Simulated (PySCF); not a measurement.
# C$_{3}$H$_{11}$AlClN (SMILES C[N+](C)(C)[AlH2-][Cl]): what the fields show

Input file:

```
{"job": {"kind": "nmr", "xc": "PBE0", "basis": "pcSseg-1"}, "charge": 0, "multiplicity": 1}
C     -1.192419     0.871477    -0.298321
N     -0.137120    -0.061626     0.066253
C     -0.418932    -1.376366    -0.489614
C     -0.005855    -0.125998     1.513880
Al     1.598716     0.709780    -0.772638
Cl     3.092383    -0.588485    -0.270695
H     -2.163676     0.558738     0.097273
H     -0.941728     1.858039     0.088171
H     -1.245432     0.939830    -1.383702
H     -1.382887    -1.763000    -0.143106
H      0.372558    -2.067404    -0.201642
H     -0.427742    -1.303679    -1.577682
H      0.779300    -0.835047     1.774191
H      0.286933     0.857018     1.884329
H     -0.943217    -0.430139     1.990990
H      1.131099     0.689908    -2.258839
H      1.591020     2.078986    -0.028759
```

Command:

```sh
OMP_NUM_THREADS=1 python probes_run.py task.json out
```

Geometry: GFN2-xTB.

Theory: PySCF, PBE0/pcSseg-1, SCF density, gas phase, non-relativistic.

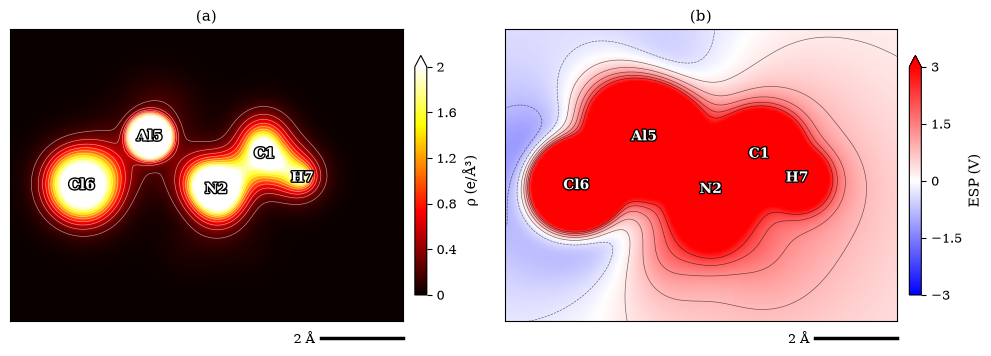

Figure 1. (a) electron density; (b) molecular electrostatic potential on the plane of atoms N2, C1 and H7.

Read the bonding off the picture.

- Atoms in the plane: C, N, Al, Cl and H.
- C–N (1.46 Å): the density is about 1.9 e/Å³ at the midpoint.
- Al–Cl (2.04 Å): ρ at the midpoint is about 0.8 e/Å³.
- Al–N (2.08 Å): ρ is about 0.48 e/Å³ halfway.
- C–H (1.09 Å): ρ at the midpoint is about 2 e/Å³.
- In this plane, outside the dense part of the molecule, the potential is most negative (−1.2 V) near Cl6.

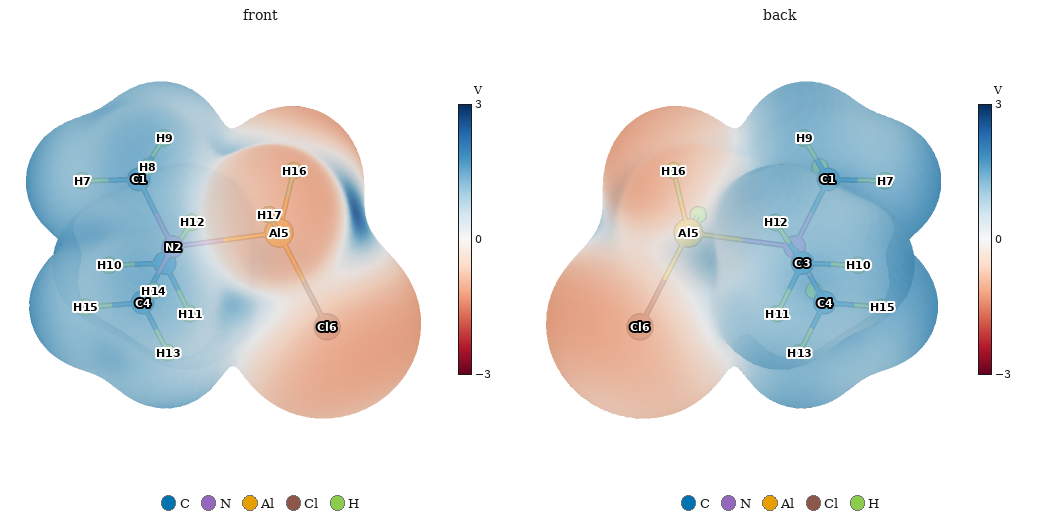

Figure 2. The electrostatic potential painted on the density surface at 0.004 e/bohr³, seen from the front and from behind; red is negative and blue positive.

Describe the electrostatic potential map.

The most negative region (about −1.2 V) lies over Cl6, H16 and H17, the most positive (about +2.0 V) over Al5.

What dipole moment does the calculation give?

Its dipole moment is 5.81 D.

Timing: the PBE0/pcSseg-1 NMR shielding run behind this (17 atoms in its input) took 29 s on one thread of Arm Neoverse V1, with a peak memory of 0.78 GiB. The host was shared with other jobs.
